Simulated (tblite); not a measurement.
**Geometry relaxation of C6H4FO (charge −1) (part 1 of 2)**

C6H4FO, charge −1, SMILES Oc1[c-]cc(F)cc1, computed with GFN2-xTB geometry optimisation, gas phase (tblite 0.8.0).

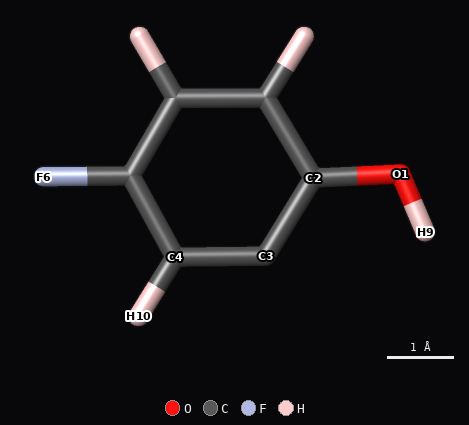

**Figure 1.** The starting structure (stick view, seen on its broad side; atoms are numbered from 1 in the order of the input). Bond lengths as drawn: C–C 1.37 to 1.43 Å, C–F 1.33 Å, C–H 1.07 to 1.11 Å, C–O 1.33 Å and H–O 0.96 Å.

**Input**
```
{"job": {"kind": "relax", "xc": "GFN2-xTB", "basis": "xTB"}, "charge": -1, "multiplicity": 1}
O     -1.847300    -1.290900    -1.099300
C     -0.871700    -0.584700    -0.523800
C      0.180400     0.015300    -1.221800
C      1.168900     0.738000    -0.584700
C      1.140200     0.795600     0.831900
F      2.100600     1.469500     1.451400
C      0.133800     0.199400     1.547700
C     -0.859000    -0.495100     0.899700
H     -1.742300    -1.284700    -2.050800
H      1.967300     1.206600    -1.112300
H      0.132600     0.267900     2.640500
H     -1.683900    -0.996200     1.449200
```

The first line tells a small driver script what to run in tblite; the rest is the geometry in Å.

Command:
```bash
OMP_NUM_THREADS=1 python <driver script> task.json out
```

**Log**
```
step      E/eV     max force
  0    -647.23347    4.772
  1    -647.61084    1.865
  2    -647.68645    0.797
  3    -647.70598    0.362
  4    -647.71937    0.268
  5    -647.72431    0.211
  6    -647.72832    0.160
  7    -647.73085    0.145
  8    -647.73235    0.098
  9    -647.73324    0.118
 10    -647.73432    0.150
 11    -647.73567    0.133
 12    -647.73678    0.086
 13    -647.73730    0.042
 14    -647.73750    0.042
 15    -647.73763    0.043
 16    -647.73777    0.033
 17    -647.73786    0.026
 18    -647.73793    0.019
 19    -647.73797    0.016
 20    -647.73800    0.012
 21    -647.73800    0.005
```

**Trajectory as extended XYZ (Å, eV, eV/Å), 22 frames, from step=0 to step=21**
```
12
Properties=species:S:1:pos:R:3:forces:R:3 step=0 energy=-647.23347
O    -1.8473   -1.2909   -1.0993   -1.8810  -1.2360  -0.5140
C    -0.8717   -0.5847   -0.5238    2.6520   1.6980   3.5860
C     0.1804    0.0153   -1.2218   -0.4350  -0.2850  -2.9780
C     1.1689    0.7380   -0.5847   -1.0060  -0.7000   2.5040
C     1.1402    0.7956    0.8319   -1.0560  -0.6550  -2.5410
F     2.1006    1.4695    1.4514    1.7100   1.2050   1.4890
C     0.1338    0.1994    1.5477    0.1240   0.0920   0.8060
C    -0.8590   -0.4951    0.8997   -1.4630  -0.9090  -1.4060
H    -1.7423   -1.2847   -2.0508    0.3570   0.1950  -0.4150
H     1.9673    1.2066   -1.1123    0.4750   0.2830  -0.3420
H     0.1326    0.2679    2.6405    0.0290  -0.0110  -0.1770
H    -1.6839   -0.9962    1.4492    0.4940   0.3230  -0.0130
12
Properties=species:S:1:pos:R:3:forces:R:3 step=1 energy=-647.61084
O    -1.8742   -1.3085   -1.1067    0.0900   0.1530   0.4130
C    -0.8339   -0.5605   -0.4725   -0.0820  -0.3690  -1.0260
C     0.1741    0.0113   -1.2644   -0.0040   0.1030  -1.1140
C     1.1545    0.7280   -0.5489   -0.0140  -0.2930  -1.6420
C     1.1251    0.7862    0.7956   -0.0740   0.1780   1.4400
F     2.1250    1.4867    1.4727    0.1930   0.1330   0.2780
C     0.1356    0.2007    1.5592   -0.6560  -0.4810  -0.3780
C    -0.8799   -0.5081    0.8796    0.4110   0.4600   1.7600
H    -1.7372   -1.2819   -2.0567    0.3340   0.2050  -0.1100
H     1.9741    1.2106   -1.1171   -0.3710  -0.1990   0.3650
H     0.1330    0.2678    2.6380    0.0660   0.0340   0.0460
H    -1.6768   -0.9916    1.4490    0.1080   0.0770  -0.0320
12
Properties=species:S:1:pos:R:3:forces:R:3 step=2 energy=-647.68645
O    -1.8760   -1.3086   -1.1025    0.1920   0.1880   0.1140
C    -0.8308   -0.5623   -0.4794   -0.0320  -0.2280  -0.1250
C     0.1734    0.0121   -1.2824   -0.1640  -0.0100  -0.7800
C     1.1528    0.7234   -0.5648   -0.1690  -0.2600  -0.1510
C     1.1226    0.7873    0.8090    0.0670   0.1380  -0.0570
F     2.1300    1.4901    1.4783    0.0160   0.0190   0.2080
C     0.1279    0.1950    1.5559   -0.0500  -0.0270   0.3090
C    -0.8772   -0.5040    0.8986    0.0690   0.0910  -0.0230
H    -1.7326   -1.2792   -2.0586    0.2510   0.1700   0.1810
H     1.9704    1.2087   -1.1133   -0.1870  -0.0970   0.1990
H     0.1339    0.2682    2.6382    0.0380   0.0180   0.0140
H    -1.6748   -0.9902    1.4486   -0.0310  -0.0020   0.1110
12
Properties=species:S:1:pos:R:3:forces:R:3 step=3 energy=-647.70598
O    -1.8738   -1.3059   -1.0999    0.0940   0.1030   0.0520
C    -0.8296   -0.5658   -0.4813    0.1300  -0.0510  -0.0930
C     0.1703    0.0119   -1.3005   -0.1980  -0.0440  -0.3000
C     1.1491    0.7178   -0.5694   -0.1990  -0.2190   0.0290
C     1.1228    0.7897    0.8096   -0.1110  -0.0270  -0.1190
F     2.1319    1.4916    1.4836   -0.0640  -0.0350   0.0960
C     0.1256    0.1935    1.5609    0.2200   0.1440   0.0430
C    -0.8761   -0.5020    0.9013    0.0120   0.0020  -0.2520
H    -1.7273   -1.2756   -2.0561    0.2300   0.1580   0.1880
H     1.9666    1.2067   -1.1092   -0.1230  -0.0640   0.1270
H     0.1347    0.2685    2.6385    0.0230   0.0230   0.1540
H    -1.6747   -0.9898    1.4504   -0.0140   0.0090   0.0760
12
Properties=species:S:1:pos:R:3:forces:R:3 step=4 energy=-647.71937
O    -1.8709   -1.3021   -1.0966   -0.0050   0.0130   0.0160
C    -0.8250   -0.5691   -0.4857    0.0850   0.0310   0.0450
C     0.1637    0.0109   -1.3206   -0.0580   0.0050   0.1090
C     1.1420    0.7086   -0.5739   -0.1570  -0.1170   0.0830
C     1.1196    0.7903    0.8093   -0.0170  -0.0340  -0.2300
F     2.1324    1.4923    1.4898   -0.1540  -0.0980  -0.0590
C     0.1284    0.1953    1.5639    0.0310   0.0340   0.0130
C    -0.8748   -0.5003    0.9000    0.0920   0.0080  -0.2520
H    -1.7180   -1.2694   -2.0506    0.1950   0.1330   0.1130
H     1.9611    1.2038   -1.1034   -0.0900  -0.0530   0.0640
H     0.1358    0.2694    2.6425    0.0190   0.0270   0.1130
H    -1.6746   -0.9891    1.4531    0.0590   0.0520  -0.0140
12
Properties=species:S:1:pos:R:3:forces:R:3 step=5 energy=-647.72431
O    -1.8697   -1.3003   -1.0948   -0.0330  -0.0170   0.0090
C    -0.8225   -0.5702   -0.4873    0.0310   0.0400   0.0360
C     0.1605    0.0108   -1.3266   -0.0440  -0.0180   0.1510
C     1.1368    0.7032   -0.5755   -0.0280  -0.0030   0.0490
C     1.1186    0.7904    0.8062   -0.0840  -0.0920  -0.0750
F     2.1299    1.4908    1.4910   -0.1400  -0.0900  -0.1130
C     0.1289    0.1958    1.5652    0.0470   0.0420  -0.0280
C    -0.8722   -0.4990    0.8966    0.0350  -0.0300  -0.0700
H    -1.7111   -1.2647   -2.0467    0.1690   0.1130   0.0550
H     1.9571    1.2017   -1.0998   -0.0780  -0.0500   0.0250
H     0.1366    0.2702    2.6456    0.0130   0.0230   0.0410
H    -1.6734   -0.9879    1.4538    0.1120   0.0800  -0.0790
12
Properties=species:S:1:pos:R:3:forces:R:3 step=6 energy=-647.72832
O    -1.8691   -1.2990   -1.0930   -0.0320  -0.0250  -0.0080
C    -0.8204   -0.5708   -0.4882   -0.0560   0.0120   0.0650
C     0.1571    0.0103   -1.3291    0.0120  -0.0080   0.0990
C     1.1327    0.6991   -0.5763    0.0130   0.0400  -0.0020
C     1.1160    0.7886    0.8031   -0.0560  -0.0750   0.0380
F     2.1251    1.4878    1.4897   -0.0830  -0.0530  -0.1260
C     0.1301    0.1970    1.5660   -0.0560  -0.0300  -0.0120
C    -0.8695   -0.4986    0.8935    0.0510  -0.0060   0.0930
H    -1.7021   -1.2587   -2.0426    0.1330   0.0880   0.0030
H     1.9523    1.1989   -1.0965   -0.0270  -0.0220  -0.0270
H     0.1375    0.2712    2.6486    0.0120   0.0210  -0.0380
H    -1.6701   -0.9852    1.4526    0.0890   0.0600  -0.0840
12
Properties=species:S:1:pos:R:3:forces:R:3 step=7 energy=-647.73085
O    -1.8692   -1.2985   -1.0922   -0.0120  -0.0150  -0.0130
C    -0.8202   -0.5710   -0.4872   -0.0740  -0.0020   0.0380
C     0.1551    0.0098   -1.3285    0.0030  -0.0230   0.0280
C     1.1299    0.6971   -0.5764    0.0310   0.0500  -0.0320
C     1.1135    0.7861    0.8012   -0.0340  -0.0500   0.0940
F     2.1203    1.4847    1.4863   -0.0130  -0.0080  -0.0960
C     0.1298    0.1971    1.5666   -0.0450  -0.0310   0.0250
C    -0.8666   -0.4983    0.8926   -0.0050  -0.0230   0.1430
H    -1.6937   -1.2531   -2.0398    0.1030   0.0670  -0.0240
H     1.9488    1.1967   -1.0949    0.0090  -0.0010  -0.0530
H     0.1383    0.2723    2.6498    0.0080   0.0170  -0.0650
H    -1.6665   -0.9825    1.4503    0.0280   0.0180  -0.0450
12
Properties=species:S:1:pos:R:3:forces:R:3 step=8 energy=-647.73235
O    -1.8695   -1.2985   -1.0921    0.0110   0.0010  -0.0290
C    -0.8213   -0.5709   -0.4857   -0.0570  -0.0070   0.0350
C     0.1539    0.0091   -1.3273   -0.0050  -0.0230  -0.0110
C     1.1286    0.6967   -0.5765    0.0090   0.0240  -0.0280
C     1.1115    0.7836    0.8010    0.0000  -0.0160   0.0550
F     2.1170    1.4827    1.4824    0.0410   0.0280  -0.0520
C     0.1292    0.1969    1.5677   -0.0340  -0.0340   0.0210
C    -0.8652   -0.4989    0.8937   -0.0200  -0.0170   0.0940
H    -1.6866   -1.2483   -2.0383    0.0780   0.0510  -0.0230
H     1.9469    1.1954   -1.0950    0.0250   0.0110  -0.0560
H     0.1390    0.2734    2.6495    0.0040   0.0160  -0.0260
H    -1.6640   -0.9806    1.4483   -0.0510  -0.0340   0.0190
12
Properties=species:S:1:pos:R:3:forces:R:3 step=9 energy=-647.73324
O    -1.8695   -1.2986   -1.0927    0.0210   0.0110  -0.0300
C    -0.8228   -0.5708   -0.4839   -0.0220  -0.0040   0.0180
C     0.1531    0.0082   -1.3263   -0.0180  -0.0200  -0.0070
C     1.1280    0.6970   -0.5766   -0.0070   0.0010  -0.0170
C     1.1104    0.7820    0.8015    0.0200   0.0070  -0.0030
F     2.1160    1.4821    1.4792    0.0580   0.0390  -0.0210
C     0.1284    0.1963    1.5685    0.0050  -0.0130   0.0200
C    -0.8648   -0.4996    0.8955   -0.0510  -0.0270   0.0320
H    -1.6813   -1.2449   -2.0379    0.0640   0.0420  -0.0200
H     1.9465    1.1950   -1.0963    0.0160   0.0070  -0.0410
H     0.1394    0.2742    2.6490    0.0010   0.0130   0.0130
H    -1.6637   -0.9803    1.4476   -0.0870  -0.0570   0.0560
12
Properties=species:S:1:pos:R:3:forces:R:3 step=10 energy=-647.73432
O    -1.8692   -1.2985   -1.0940    0.0280   0.0200  -0.0380
C    -0.8248   -0.5708   -0.4815    0.0150  -0.0040   0.0160
C     0.1518    0.0068   -1.3253   -0.0250  -0.0070   0.0090
C     1.1271    0.6973   -0.5772   -0.0190  -0.0240  -0.0010
C     1.1095    0.7801    0.8019    0.0310   0.0270  -0.0630
F     2.1161    1.4823    1.4752    0.0590   0.0390   0.0060
C     0.1276    0.1953    1.5698    0.0330   0.0030  -0.0070
C    -0.8656   -0.5010    0.8983   -0.0580  -0.0210  -0.0320
H    -1.6739   -1.2399   -2.0380    0.0450   0.0300  -0.0110
H     1.9461    1.1946   -1.0984   -0.0060  -0.0040  -0.0170
H     0.1399    0.2755    2.6488    0.0000   0.0100   0.0560
H    -1.6651   -0.9810    1.4480   -0.1040  -0.0690   0.0840
12
Properties=species:S:1:pos:R:3:forces:R:3 step=11 energy=-647.73567
O    -1.8681   -1.2979   -1.0965    0.0280   0.0240  -0.0390
C    -0.8274   -0.5709   -0.4780    0.0490  -0.0080   0.0060
C     0.1496    0.0049   -1.3240   -0.0270   0.0090   0.0340
C     1.1256    0.6972   -0.5784   -0.0200  -0.0440   0.0140
C     1.1088    0.7781    0.8016    0.0310   0.0420  -0.1010
F     2.1172    1.4832    1.4697    0.0400   0.0250   0.0250
C     0.1270    0.1939    1.5712    0.0570   0.0220  -0.0200
C    -0.8676   -0.5031    0.9021   -0.0630  -0.0140  -0.0710
H    -1.6627   -1.2325   -2.0383    0.0220   0.0140  -0.0120
H     1.9453    1.1938   -1.1016   -0.0340  -0.0180   0.0090
H     0.1406    0.2774    2.6497    0.0010   0.0040   0.0680
H    -1.6689   -0.9833    1.4501   -0.0820  -0.0560   0.0880
12
Properties=species:S:1:pos:R:3:forces:R:3 step=12 energy=-647.73678
O    -1.8666   -1.2968   -1.0994    0.0200   0.0200  -0.0380
C    -0.8292   -0.5715   -0.4749    0.0480  -0.0160   0.0100
C     0.1470    0.0032   -1.3226   -0.0200   0.0190   0.0400
C     1.1241    0.6963   -0.5798   -0.0090  -0.0440   0.0200
C     1.1085    0.7770    0.8003    0.0140   0.0380  -0.0760
F     2.1190    1.4845    1.4650    0.0120   0.0040   0.0270
C     0.1272    0.1928    1.5722    0.0420   0.0220  -0.0320
C    -0.8705   -0.5053    0.9054   -0.0340   0.0070  -0.0590
H    -1.6515   -1.2252   -2.0388    0.0010   0.0010  -0.0180
H     1.9438    1.1926   -1.1043   -0.0470  -0.0250   0.0180
H     0.1413    0.2793    2.6513    0.0040  -0.0020   0.0410
H    -1.6735   -0.9863    1.4534   -0.0310  -0.0240   0.0670
```

Run time: the GFN2-xTB geometry optimisation behind this (12 atoms in its input) needed 0.11 s on one thread of Arm Neoverse V1. The host was shared with other jobs.
